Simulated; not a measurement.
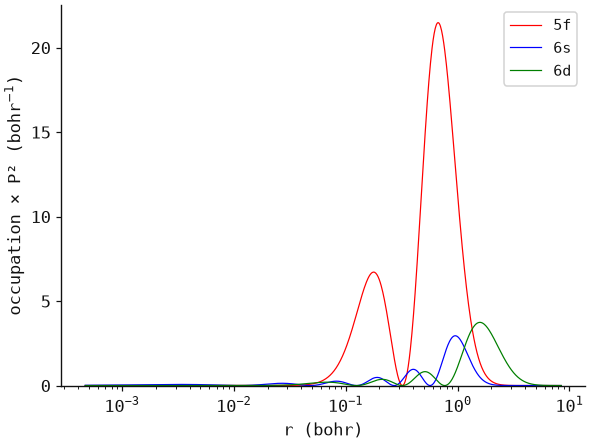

System: Hs⁺ (Z = 108, 107 electrons), configuration [Rn] 5f14 6d6 7s1. Method: scalar-relativistic Kohn-Sham, PBE, spin-unpolarised, spherical densities, finite nucleus; computed with the in-house radial solver.

The plot shows the radial probability densities P² of 6s, 5f and 6d, each times its occupation.

Q: Describe it and give its main numbers.

Answer: 5f: outer maximum at 0.669 bohr, ⟨r⟩ = 0.801 bohr, 1 node, eigenvalue −51.2 eV; 6s: outer maximum at 0.953 bohr, ⟨r⟩ = 1.03 bohr, 5 nodes, eigenvalue −112.8 eV; 6d: outer maximum at 1.58 bohr, ⟨r⟩ = 2.00 bohr, 3 nodes, eigenvalue −13.0 eV.

Timing: the run behind this took 0.21 s (wall time) on one thread of Arm Neoverse V2. The host was shared with other jobs.
